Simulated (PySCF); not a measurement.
## CH$_{7}$NSi: excited-state calculation

CH$_{7}$NSi, SMILES CN[SiH3], computed with TDDFT LDA/def2-SVPD, vertical, gas phase, core orbitals frozen in the response (PySCF 2.14.0).

The geometry comes from this level: PBE0-D3(BJ)/def2-SVP.

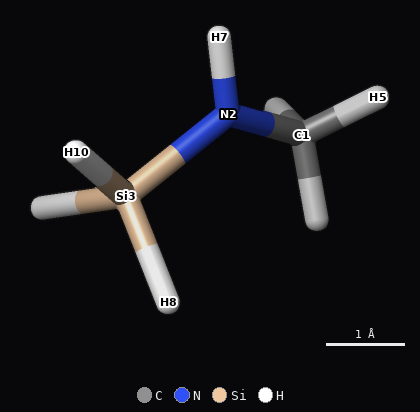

The input geometry (stick view, seen at a tilt; atoms are numbered from 1 in the order of the input).

## Results in brief

| quantity | value |
| --- | --- |
| outcome | converged |
| total energy | −384.384256 hartree |
| HOMO | −5.50 eV |
| LUMO | −0.62 eV |
| dipole moment | 1.19 D |
| mean polarisability | 54.26 a.u. |
| vertical ionisation energy | 8.90 eV |
| lowest singlet excitation | 4.96 eV |
| hardware | 1 CPU thread, shared host |
| wall time | 8.7 s |
| peak memory | 0.47 GiB |

## The input
```
{"job": {"kind": "uv", "xc": "LDA", "basis": "def2-SVPD", "ip": true}, "charge": 0, "multiplicity": 1}
C     -1.333892    -0.108755     0.043676
N     -0.102541     0.642302     0.016793
Si     1.471681    -0.072336     0.091603
H     -1.198465    -1.067068    -0.483209
H     -2.141710     0.428317    -0.481302
H     -1.700215    -0.348285     1.061742
H     -0.193107     1.594445     0.352816
H      1.585034    -1.103225    -0.986534
H      1.818759    -0.762409     1.382451
H      2.461782     1.027049    -0.115400
```

The first line tells a small driver script what to run in PySCF; the rest is the geometry in Å.

Run as:
```bash
OMP_NUM_THREADS=1 python <driver script> task.json out
```

## Log
```
coarse grid: 8112 points
cycle   1  E = -384.2742152481  dE = -3.132e-02  |g| = 4.597e-01  |ddm| = 3.616e+00
cycle   2  E = -384.1071855382  dE =  1.670e-01  |g| = 9.499e-01  |ddm| = 1.651e+00
cycle   3  E = -384.3254402235  dE = -2.183e-01  |g| = 9.765e-02  |ddm| = 1.124e+00
cycle   4  E = -384.3276470752  dE = -2.207e-03  |g| = 4.040e-02  |ddm| = 1.522e-01
cycle   5  E = -384.3280030642  dE = -3.560e-04  |g| = 8.620e-03  |ddm| = 4.169e-02
cycle   6  E = -384.3280234143  dE = -2.035e-05  |g| = 1.295e-03  |ddm| = 1.361e-02
cycle   7  E = -384.3280238941  dE = -4.798e-07  |g| = 2.932e-04  |ddm| = 2.672e-03
final grid: 71736 points
cycle   8  E = -384.3842543363  dE = -1.866e-05  |g| = 2.364e-03  |ddm| = 4.834e-02
cycle   9  E = -384.3842517973  dE =  2.539e-06  |g| = 3.966e-03  |ddm| = 6.201e-03
cycle  10  E = -384.3842556930  dE = -3.896e-06  |g| = 5.485e-04  |ddm| = 4.104e-03
cycle  11  E = -384.3842557499  dE = -5.692e-08  |g| = 2.484e-04  |ddm| = 7.975e-04
cycle  12  E = -384.3842557631  dE = -1.320e-08  |g| = 2.003e-05  |ddm| = 2.364e-04
cycle  13  E = -384.3842557632  dE = -1.175e-10  |g| = 4.571e-06  |ddm| = 4.016e-05
```

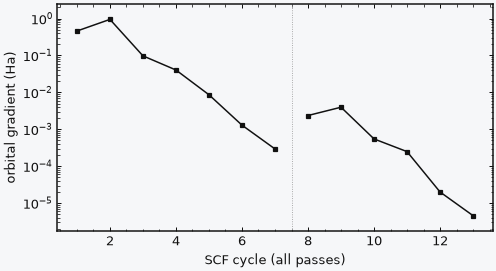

Convergence of the self-consistent field: orbital gradient against the SCF cycle. The dotted line marks the change from a coarse to the final integration grid. The first 7 cycles use a coarse grid, the final grid takes over at cycle 8, and the field converges after 13 cycles in all.

```
converged SCF energy = -384.3842557632

Static polarisability (au): isotropic 54.257, principal 49.240 50.912 62.620

Singlet excitations
state   eV       nm        f      main configurations
  1   4.9642    249.8   0.00248   H->L 0.99
  2   5.8872    210.6   0.02438   H->L+1 0.98
  3   5.9405    208.7   0.00107   H->L+2 1.00
  4   6.4016    193.7   0.00276   H->L+3 0.95
  5   6.6429    186.6   0.02667   H->L+4 0.83, H->L+5 0.09
  6   6.7032    185.0   0.01933   H->L+5 0.91
  7   7.6406    162.3   0.06715   H->L+6 0.83
  8   7.6586    161.9   0.01308   H-1->L 0.58, H-2->L 0.39
  9   7.7106    160.8   0.07103   H-2->L 0.54, H-1->L 0.31, H->L+6 0.11
 10   7.8753    157.4   0.00297   H->L+7 0.97

Triplet excitations (Tamm-Dancoff, eV): 4.7670 5.7194 5.8208 6.2807
Vertical ionisation energy (delta-SCF) = 8.8968 eV
```

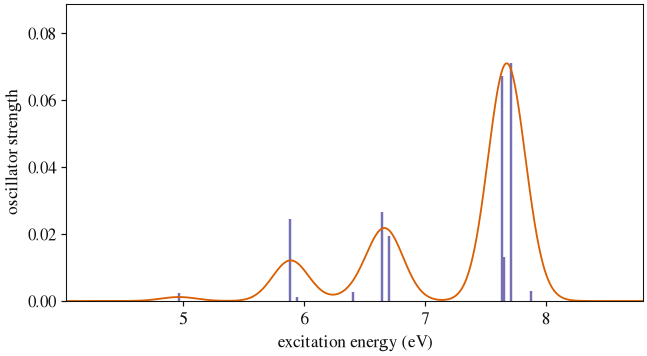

Computed excitations as sticks (degenerate states added up, dark ones marked on the axis), with a Gaussian envelope of 0.35 eV full width at half maximum, scaled to the tallest. Of the 10 states the lowest lies at 4.96 eV (f = 0.002); the strongest line is at 7.71 eV, or 161 nm (f = 0.071).

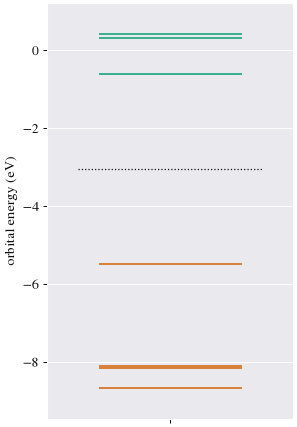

Orbital energies near the frontier; the dotted line parts filled from empty levels, and levels within 0.02 eV of each other stand side by side. Highest filled −5.50 eV, lowest empty −0.62 eV, 4.88 eV apart.

Hardware: one thread of Arm Neoverse V2. The machine was shared with other jobs.
